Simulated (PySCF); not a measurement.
```xyz
9
charge 0, multiplicity 1
F    -1.3405    0.2304    1.5135
C    -1.1331    0.0205    0.2103
F    -2.0409   -0.8769   -0.2026
F    -1.3946    1.1738   -0.4295
Si    0.6612   -0.5890   -0.1728
S     2.0762    0.8765    0.4499
H     0.9185   -1.8102    0.6327
H     0.6943   -0.8643   -1.6357
H     1.6161    1.8241   -0.3977
```

What structure does this define?

It has 9 atoms: 1 carbon, 3 hydrogen, 3 fluorine, 1 sulfur and 1 silicon (CH₃F₃SSi). Its SMILES string is `FC(F)(F)[SiH2]S`. It has no ring. Among its groups: C–F bond, Si–H bond. This geometry has C1 symmetry. Coordination: 1 C tetrahedral; 1 Si tetrahedral; 1 S bent.

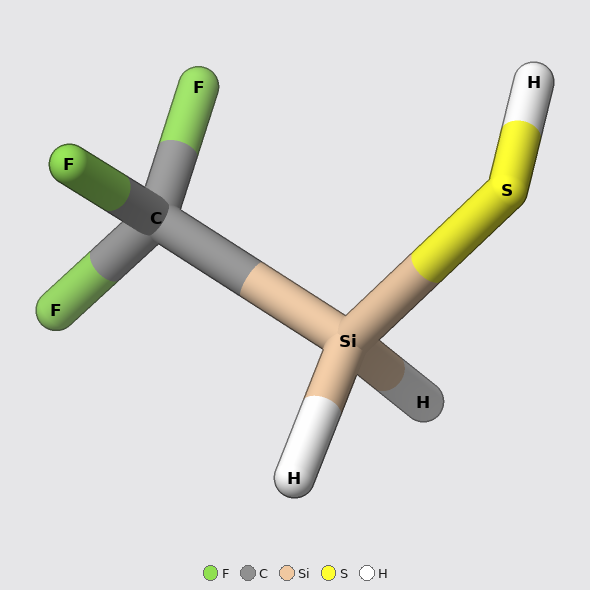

Simulated data, not a measurement (program: PySCF).

Timing: the PySCF run behind this (9 atoms in its input) needed 9.8 min (wall time) on one thread of Arm Neoverse V2, with a peak memory of 3.1 GiB. The host was shared with other jobs.
